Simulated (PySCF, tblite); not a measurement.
# C11H7N3: excited states, part 2 of 2

tblite 0.8.0 and PySCF 2.14.0. Atoms count from 0. The steps go on from the part before.

## Step 7: Excited states: TDA CAM-B3LYP/pcseg-1

The job: settings as JSON, then the geometry in Å.

```
{"job": {"kind": "states", "xc": "CAM-B3LYP", "basis": "pcseg-1", "tda": true, "soc": true, "nstates": 8, "ntriplets": 5, "nquad": 4}, "charge": 0, "multiplicity": 1}
C     -3.166374     1.243505    -0.017398
C     -3.408952    -0.123851     0.252164
C     -2.382021    -1.011445     0.346860
C     -1.045455    -0.570239     0.174760
N     -0.046954    -1.443215     0.268723
C      1.186503    -0.975150     0.099542
C      2.313452    -1.839293     0.183506
N      3.534131    -1.431399     0.027741
C      3.762401    -0.124915    -0.227486
C      2.782228     0.817003    -0.336204
C      1.435528     0.410432    -0.172272
N      0.435985     1.286195    -0.267300
C     -0.798131     0.821792    -0.099115
C     -1.899832     1.710169    -0.189524
H     -4.006643     1.918649    -0.085483
H     -4.427897    -0.456828     0.382694
H     -2.542453    -2.058417     0.551426
H      2.158493    -2.890443     0.387055
H      4.806712     0.131608    -0.343202
H      2.993540     1.854061    -0.540994
H     -1.693181     2.748725    -0.395963
```

Level: TDA CAM-B3LYP/pcseg-1 excited states, vertical, gas phase, spin-orbit mean-field couplings.

Log:

```text
coarse grid: 19472 points
cycle   1  E = -587.0360499884  dE =  3.621e+00  |g| = 4.796e-01  |ddm| = 5.846e+00
cycle   2  E = -587.0442054011  dE = -8.155e-03  |g| = 5.161e-01  |ddm| = 1.461e+00
cycle   3  E = -587.0993362548  dE = -5.513e-02  |g| = 8.039e-02  |ddm| = 6.350e-01
cycle   4  E = -587.1005248811  dE = -1.189e-03  |g| = 5.011e-02  |ddm| = 1.389e-01
cycle   5  E = -587.1011028430  dE = -5.780e-04  |g| = 1.267e-02  |ddm| = 6.686e-02
cycle   6  E = -587.1011388240  dE = -3.598e-05  |g| = 5.322e-03  |ddm| = 1.974e-02
cycle   7  E = -587.1011462274  dE = -7.403e-06  |g| = 1.248e-03  |ddm| = 6.988e-03
final grid: 193872 points
cycle   8  E = -587.2145866510  dE = -4.352e-05  |g| = 3.753e-03  |ddm| = 4.148e-02
cycle   9  E = -587.2145878633  dE = -1.212e-06  |g| = 3.366e-03  |ddm| = 9.650e-03
cycle  10  E = -587.2145903733  dE = -2.510e-06  |g| = 9.626e-04  |ddm| = 4.239e-03
cycle  11  E = -587.2145905908  dE = -2.176e-07  |g| = 2.199e-04  |ddm| = 1.357e-03
cycle  12  E = -587.2145906055  dE = -1.463e-08  |g| = 1.195e-04  |ddm| = 4.096e-04
cycle  13  E = -587.2145906090  dE = -3.582e-09  |g| = 2.165e-05  |ddm| = 1.537e-04
cycle  14  E = -587.2145906094  dE = -3.847e-10  |g| = 1.362e-05  |ddm| = 6.125e-05
converged SCF energy = -587.2145906094

Singlet excitations
state   eV       nm        f     d(h-e)  d(exc)  Lambda  PR(NTO)  |dmu|/D   mu/D   main configurations
  1   3.3104   374.5   0.00156   0.272   3.177   0.543   1.036    0.731    2.236   H-1->L 0.88
  2   3.8504   322.0   0.10589   0.420   3.956   0.838   1.149    1.133    4.080   H->L 0.91
  3   4.0674   304.8   0.00308   2.014   3.672   0.493   1.071    5.447    2.543   H-3->L 0.81
  4   4.2771   289.9   0.10192   0.323   3.626   0.698   1.759    0.813    3.759   H-2->L 0.68, H->L+1 0.28
  5   4.8698   254.6   0.00594   0.666   3.903   0.717   1.079                     H-4->L 0.90
  6   5.1559   240.5   0.00021   0.213   3.010   0.469   1.447                     H-5->L 0.78, H-1->L+1 0.15
  7   5.1658   240.0   0.00023   0.131   3.239   0.415   1.414                     H-1->L+1 0.76, H-5->L 0.15
  8   5.7678   215.0   0.00198   1.610   3.441   0.417   1.090                     H-3->L+1 0.83

Triplet excitations (Tamm-Dancoff)
state   eV     d(h-e)  d(exc)  Lambda  PR(NTO)   main configurations
  1   2.3228   0.174   3.483   0.841   1.173   H->L 0.91
  2   2.7828   0.174   2.990   0.538   1.064   H-1->L 0.80, H-3->L 0.11
  3   3.3182   0.129   3.375   0.729   1.219   H-2->L 0.86
  4   3.6028   0.210   3.122   0.731   1.605   H-4->L 0.67, H->L+2 0.17, H-2->L 0.09
  5   3.6151   1.820   3.419   0.486   1.102   H-3->L 0.68, H-1->L 0.09
S1 - T1 = 0.9876 eV

Spin-orbit couplings |<S|Hso|T>| (cm-1)
             T1       T2       T3       T4       T5
S0        0.010    3.498    0.018    0.248   16.884
S1       11.051    0.354    2.261    3.782    5.606
S2        0.013    9.371    0.003    0.038    3.145
S3        4.276    5.853    1.660    5.840    0.258
S4        0.046    3.299    0.003    0.049    3.272
S5        0.016    2.362    0.003    0.055    3.645
S6        0.594    0.616    1.342    2.683    0.679
S7        0.415    1.212    0.348    0.482    0.856
S8        0.493    0.599    0.186    0.706    0.428
T1 sublevels (cm-1): 0.000 0.000 0.020   radiative rates (1/s): 0.000577 0.00321 0.607
```

Run time: 2.1 min. Hardware: 1 thread of AMD EPYC 7R43, shared host; peak memory 1.3 GiB.

In short:

```
  quantity    value
S1 less T1  0.99 eV
```

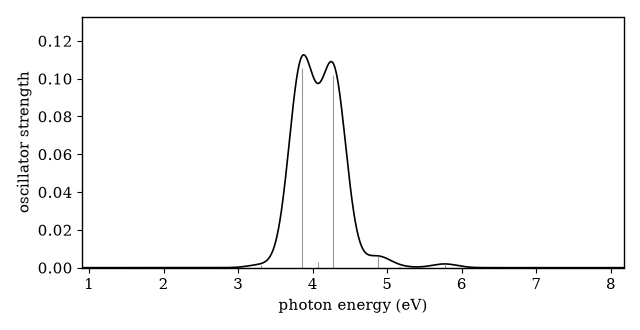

Absorption lines of the singlets. Lines are broadened to a width of 0.40 eV (Gaussian).

## Step 8: Excited states: TDA B97-2/def2-SVP

The job, as its differences from that of step 7:

```diff
@@ -1,2 +1,2 @@
-{"job": {"kind": "states", "xc": "CAM-B3LYP", "basis": "pcseg-1", "tda": true, "soc": true, "nstates": 8, "ntriplets": 5, "nquad": 4}, "charge": 0, "multiplicity": 1}
+{"job": {"kind": "states", "xc": "B97-2", "basis": "def2-SVP", "tda": true, "soc": true, "nstates": 2, "ntriplets": 5, "nquad": 4}, "charge": 0, "multiplicity": 1}
 C     -3.166374     1.243505    -0.017398
```

With the program's defaults for keys left out, this is: TDA B97-2/def2-SVP excited states, vertical, gas phase, spin-orbit mean-field couplings.

Log:

```text
coarse grid: 19472 points
cycle   1  E = -586.9036390845  dE =  2.872e+00  |g| = 4.473e-01  |ddm| = 6.188e+00
cycle   2  E = -586.8655837236  dE =  3.806e-02  |g| = 6.178e-01  |ddm| = 1.454e+00
cycle   3  E = -586.9509714070  dE = -8.539e-02  |g| = 1.272e-01  |ddm| = 8.094e-01
cycle   4  E = -586.9542589543  dE = -3.288e-03  |g| = 6.692e-02  |ddm| = 2.316e-01
cycle   5  E = -586.9552886523  dE = -1.030e-03  |g| = 2.354e-02  |ddm| = 9.814e-02
cycle   6  E = -586.9554132617  dE = -1.246e-04  |g| = 8.193e-03  |ddm| = 3.834e-02
cycle   7  E = -586.9554289215  dE = -1.566e-05  |g| = 2.833e-03  |ddm| = 1.253e-02
cycle   8  E = -586.9554309160  dE = -1.994e-06  |g| = 6.687e-04  |ddm| = 4.094e-03
final grid: 193872 points
cycle   9  E = -587.0102208563  dE = -5.785e-05  |g| = 2.441e-03  |ddm| = 6.471e-02
cycle  10  E = -587.0102187841  dE =  2.072e-06  |g| = 3.716e-03  |ddm| = 7.603e-03
cycle  11  E = -587.0102223652  dE = -3.581e-06  |g| = 7.264e-04  |ddm| = 5.200e-03
cycle  12  E = -587.0102224689  dE = -1.037e-07  |g| = 3.865e-04  |ddm| = 1.234e-03
cycle  13  E = -587.0102225037  dE = -3.473e-08  |g| = 1.178e-04  |ddm| = 5.651e-04
cycle  14  E = -587.0102225066  dE = -2.942e-09  |g| = 5.500e-05  |ddm| = 2.124e-04
cycle  15  E = -587.0102225074  dE = -7.747e-10  |g| = 9.396e-06  |ddm| = 7.604e-05
converged SCF energy = -587.0102225074

Singlet excitations
state   eV       nm        f     d(h-e)  d(exc)  Lambda  PR(NTO)  |dmu|/D   mu/D   main configurations
  1   2.8488   435.2   0.00093   0.635   3.471   0.553   1.010    1.475    1.400   H-1->L 0.97
  2   3.4245   362.1   0.00180   2.378   4.107   0.504   1.017    5.544    2.760   H-2->L 0.96

Triplet excitations (Tamm-Dancoff)
state   eV     d(h-e)  d(exc)  Lambda  PR(NTO)   main configurations
  1   2.2419   0.205   3.673   0.840   1.074   H->L 0.96
  2   2.4256   0.344   3.209   0.548   1.031   H-1->L 0.89
  3   3.1084   2.360   3.937   0.501   1.056   H-2->L 0.85
  4   3.2456   0.175   3.554   0.738   1.112   H-3->L 0.92
  5   3.5223   0.233   3.380   0.721   1.272   H-4->L 0.83, H->L+2 0.09
S1 - T1 = 0.6068 eV

Spin-orbit couplings |<S|Hso|T>| (cm-1)
             T1       T2       T3       T4       T5
S0        0.013    3.647   12.017    0.022    0.028
S1       10.338    0.610    5.664    2.381    4.305
S2        4.540    5.680    0.642    1.764    5.030
T1 sublevels (cm-1): 0.000 0.001 0.058   radiative rates (1/s): 0.000501 0.00464 0.979
```

Run time: 72 s. Hardware: 1 thread of AMD EPYC 7R43, shared host; peak memory 1.1 GiB.

Key values:

```
  quantity    value
S1 less T1  0.61 eV
```

## Step 9: Excited states: TDA wB97X-D/def2-SVP

The job: settings as JSON, then the geometry in Å.

```
{"job": {"kind": "states", "xc": "wB97X-D", "basis": "def2-SVP", "tda": true, "soc": true, "nstates": 8, "ntriplets": 5, "nquad": 4, "frozen_core": false, "scf": {"max_cycle": 79}}, "charge": 0, "multiplicity": 1}
C     -3.071383     1.206200    -0.016876
C     -3.377274    -0.518036     0.323042
C     -2.310560    -0.981102     0.336454
C     -1.014091    -0.553132     0.169517
N     -0.045545    -1.399919     0.260661
C      1.150908    -0.945895     0.096556
C      2.244048    -1.784114     0.178001
N      3.428107    -1.388457     0.026909
C      3.649529    -0.121168    -0.220661
C      2.698761     0.792493    -0.326118
C      1.392462     0.398119    -0.167104
N      0.422905     1.247609    -0.259281
C     -0.774187     0.797138    -0.096142
C     -1.842837     1.658864    -0.183838
H     -3.886444     1.861090    -0.082919
H     -4.295060    -0.443123     0.371213
H     -2.466179    -1.996664     0.534883
H      2.093738    -2.803730     0.375443
H      4.662511     0.127660    -0.332906
H      2.903734     1.798439    -0.524764
H     -1.642386     2.666263    -0.384084
```

Method: TDA wB97X-D/def2-SVP excited states, vertical, gas phase, spin-orbit mean-field couplings.

Log:

```text
final grid: 193872 points
cycle   1  E = -586.7099408663  dE =  5.027e+00  |g| = 5.343e-01  |ddm| = 6.707e+00
cycle   2  E = -586.7389735054  dE = -2.903e-02  |g| = 4.894e-01  |ddm| = 1.639e+00
cycle   3  E = -586.7866886125  dE = -4.772e-02  |g| = 7.370e-02  |ddm| = 6.366e-01
cycle   4  E = -586.7879420116  dE = -1.253e-03  |g| = 3.937e-02  |ddm| = 1.521e-01
cycle   5  E = -586.7883164488  dE = -3.744e-04  |g| = 9.468e-03  |ddm| = 6.977e-02
cycle   6  E = -586.7883416365  dE = -2.519e-05  |g| = 4.123e-03  |ddm| = 2.138e-02
cycle   7  E = -586.7883472924  dE = -5.656e-06  |g| = 1.234e-03  |ddm| = 8.386e-03
cycle   8  E = -586.7883484017  dE = -1.109e-06  |g| = 6.366e-04  |ddm| = 4.219e-03
cycle   9  E = -586.7883486014  dE = -1.997e-07  |g| = 1.997e-04  |ddm| = 1.579e-03
cycle  10  E = -586.7883486326  dE = -3.120e-08  |g| = 1.038e-04  |ddm| = 5.720e-04
cycle  11  E = -586.7883486395  dE = -6.873e-09  |g| = 3.873e-05  |ddm| = 2.721e-04
cycle  12  E = -586.7883486410  dE = -1.476e-09  |g| = 1.702e-05  |ddm| = 1.518e-04
cycle  13  E = -586.7883486412  dE = -1.655e-10  |g| = 5.475e-06  |ddm| = 4.751e-05
converged SCF energy = -586.7883486412

Singlet excitations
state   eV       nm        f     d(h-e)  d(exc)  Lambda  PR(NTO)  |dmu|/D   mu/D   main configurations
  1   3.4497   359.4   0.00167   0.084   3.086   0.575   1.042    0.106    2.868   H->L 0.91
  2   4.2229   293.6   0.00258   1.742   3.488   0.510   1.085    4.796    1.828   H-3->L 0.84
  3   4.6087   269.0   0.14445   0.215   3.549   0.710   1.721    0.459    3.358   H-2->L 0.69, H-1->L+1 0.26
  4   4.6922   264.2   0.00008   0.260   3.198   0.435   1.086    0.555    2.415   H->L+1 0.86, H-3->L+1 0.08
  5   4.7360   261.8   0.05571   0.703   3.759   0.807   1.249                     H-1->L 0.87
  6   5.2364   236.8   0.00057   1.888   3.694   0.487   1.094                     H-4->L 0.84
  7   5.4487   227.5   0.00002   0.036   2.948   0.492   1.280                     H-6->L 0.82
  8   5.5150   224.8   0.00271   1.413   3.501   0.448   1.291                     H-3->L+1 0.74

Triplet excitations (Tamm-Dancoff)
state   eV     d(h-e)  d(exc)  Lambda  PR(NTO)   main configurations
  1   2.9353   0.086   2.906   0.567   1.066   H->L 0.82
  2   3.1989   0.426   3.259   0.805   1.289   H-1->L 0.84
  3   3.5538   0.284   3.321   0.736   1.184   H-2->L 0.90
  4   3.8079   1.679   3.290   0.508   1.113   H-3->L 0.71
  5   4.4258   0.371   3.071   0.766   1.835   H-2->L+1 0.37, H-5->L 0.21, H-1->L+1 0.18
S1 - T1 = 0.5145 eV

Spin-orbit couplings |<S|Hso|T>| (cm-1)
             T1       T2       T3       T4       T5
S0        3.657    0.021    0.018   15.310    0.231
S1        0.337   10.702    1.637    5.072    2.314
S2        5.200    4.577    2.213    0.210    4.211
S3        1.637    0.051    0.007    2.665    0.044
S4        0.198    1.126    2.254    0.888    3.361
S5        9.523    0.004    0.010    4.227    0.038
S6        1.589    1.543    2.015    1.707    0.071
S7        0.856    2.053    2.870    0.807    2.283
S8        0.024    1.422    0.561    0.225    2.448
T1 sublevels (cm-1): 0.000 0.001 0.051   radiative rates (1/s): 0.141 11.1 5.97
```

It took 2.1 min on 1 thread of AMD EPYC 7R43, shared host; peak memory 1.3 GiB.

The run ended normally, but its values are not to be used for the molecule: one atom of the first bond was moved so that the bond is 1.3 times as long; all coordinates were scaled by 0.97.

## Step 10: What came out

This closing draws on all 2 parts.

| quantity | value |
| --- | --- |
| strongest single infrared mode (GFN2-xTB) | 1591 cm⁻¹, 84 km/mol |
| zero-point energy (GFN2-xTB) | 95.5 kcal/mol |
| S1 less T1 (step 4, TDA CAM-B3LYP/def2-SVP) | 0.94 eV |
| S1 less T1 (step 5, TDA HF/def2-SVP in dichloromethane) | 2.24 eV |
| S1 less T1 (step 6, TDA CAM-B3LYP/6-31G) | 0.83 eV |
| S1 less T1 (step 7, TDA CAM-B3LYP/pcseg-1) | 0.99 eV |
| S1 less T1 (step 8, TDA B97-2/def2-SVP) | 0.61 eV |
| runs | 0 failed, 1 ended on unsound input |

In words: All 57 modes are real, so the xTB geometry is a minimum. The strongest single mode, at 1591 cm⁻¹, is spread over several atoms, C6, C9, N7, C8 among them. Unscaled tight-binding wavenumbers are off by several per cent, some by more. Its intensities can rank the bands wrongly. In step 4, the number of triplets below S1 is 2, and the largest singlet-triplet spin-orbit coupling is S0–T4, 16.32 cm⁻¹. In step 5, the number of triplets below S1 is 4, and the largest singlet-triplet spin-orbit coupling is S2–T1, 10.02 cm⁻¹. In step 6, the number of triplets below S1 is 2, and the largest singlet-triplet spin-orbit coupling is S0–T3, 16.63 cm⁻¹. In step 7, the number of triplets below S1 is 2, and the largest singlet-triplet spin-orbit coupling is S0–T5, 16.88 cm⁻¹. In step 8, the number of triplets below S1 is 2, and the largest singlet-triplet spin-orbit coupling is S0–T3, 12.02 cm⁻¹.
